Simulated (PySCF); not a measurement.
## Electronic structure of C4H7BF2O in real space

Input file:

```
{"job": {"kind": "uv", "xc": "PBE0", "basis": "def2-SVPD", "nstates": 8, "ntriplets": 3}, "charge": 0, "multiplicity": 1}
C      0.838582    -1.280796     0.259240
C      0.415321     0.080033    -0.315120
C     -0.886799     0.563189     0.344070
C     -2.102938    -0.149948    -0.173830
O     -2.130261    -0.901319    -1.105968
B      1.574349     1.158968    -0.276119
F      2.848403     0.856455    -0.403326
F      1.347592     2.452439    -0.144381
H      1.743851    -1.630278    -0.229085
H      1.034301    -1.202422     1.326513
H      0.052363    -2.013627     0.099777
H      0.174595    -0.091430    -1.374884
H     -1.045426     1.629152     0.154253
H     -0.843352     0.439179     1.428441
H     -3.024994     0.098395     0.388506
```

Command:

```sh
OMP_NUM_THREADS=1 python probes_run.py task.json out
```

Geometry: GFN2-xTB.

Level of theory: PBE0/def2-SVPD, SCF density, gas phase in PySCF.

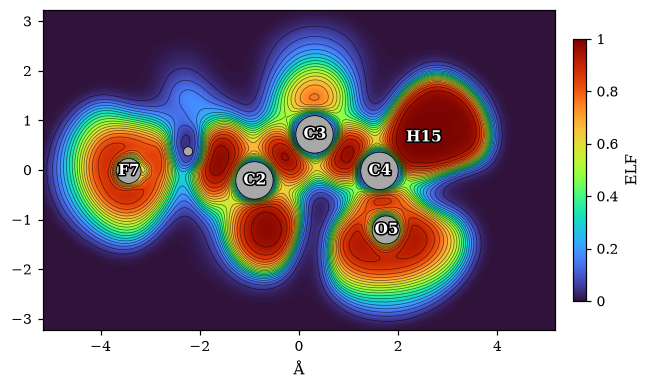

Figure 1. Electron localisation function on the plane of atoms O5, C4 and H15. Grey discs cover the atomic cores.

Question: Interpret the plot.

Answer:
- The section cuts through C, O, F and H sites.
- C–O (1.20 Å): the ELF peaks at about 0.90 between the atoms; a multiple bond.
- C–C (1.50 Å): the ELF peaks at about 0.95 between the atoms, as expected for a covalent bond.
- C–H (1.11 Å): the ELF climbs to about 1 towards the hydrogen, as it does in any bond to H: a covalent bond by its length.
- The ELF also peaks beside O5 and F7, away from the bonds: lone-pair regions.

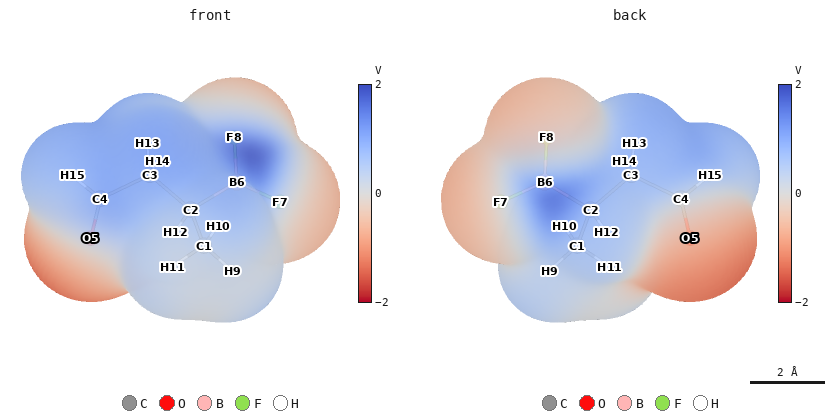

Figure 2. The electrostatic potential painted on the density surface at 0.001 e/bohr³, seen from the front and from behind; the colour scale runs from red (negative) to blue (positive).

Question: Which sites attract a positive test charge, and which a negative one?

Answer: A positive charge is drawn to the negative regions and a negative charge to the positive ones. The most negative region (about −1.3 V) lies over O5, the most positive (about +1.6 V) over B6. O5 is a likely acceptor of a hydrogen bond.

Question: How polar is the molecule by this calculation?

Answer: Its dipole moment is 2.03 D.

Time and hardware: the TDDFT PBE0/def2-SVPD run behind this (15 atoms in its input) needed 88 s on one thread of Arm Neoverse N1, with a peak memory of 0.87 GiB. The host was shared, so the time is rough.
